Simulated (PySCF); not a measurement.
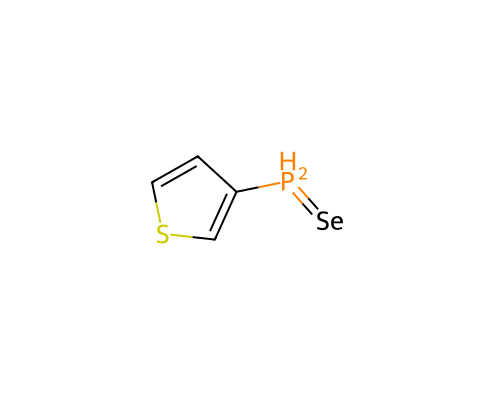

Structural formula above. The computed structure is the end point of a GFN2-xTB optimisation. No frequency run is at hand to confirm it as a minimum.

Describe the 3D structure.

It has 12 atoms: 4 carbon, 5 hydrogen, 1 phosphorus, 1 sulfur and 1 selenium (C₄H₅PSSe). SMILES: `[Se]=[PH2]c1ccsc1`. Independent rings (smallest set): 1 of 5 members, 1 of them aromatic. This geometry has Cs symmetry. Coordination: 1 P tetrahedral; 4 C trigonal planar; 1 S bent.

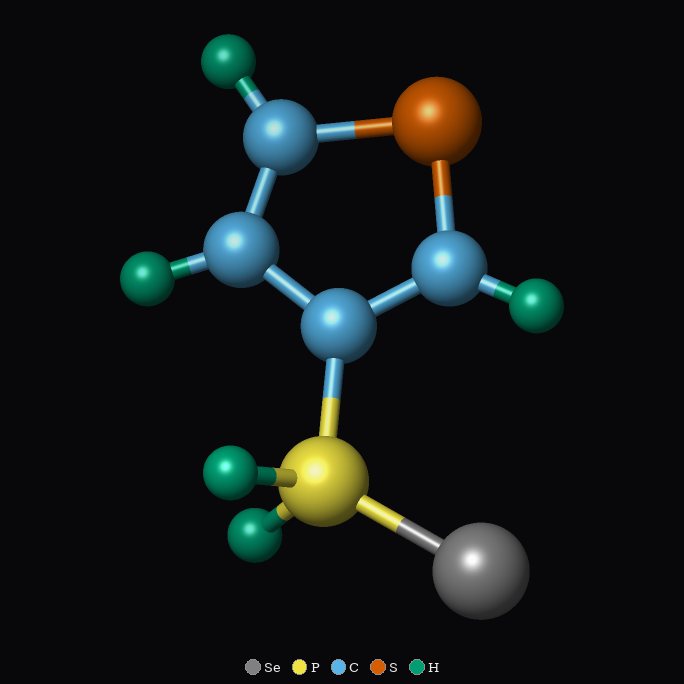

Run time: the TDDFT PBE0/def2-SVPD run behind this (12 atoms in its input) took 36 s on one thread of Arm Neoverse V1, with a peak memory of 0.9 GiB. The host was shared with other jobs.
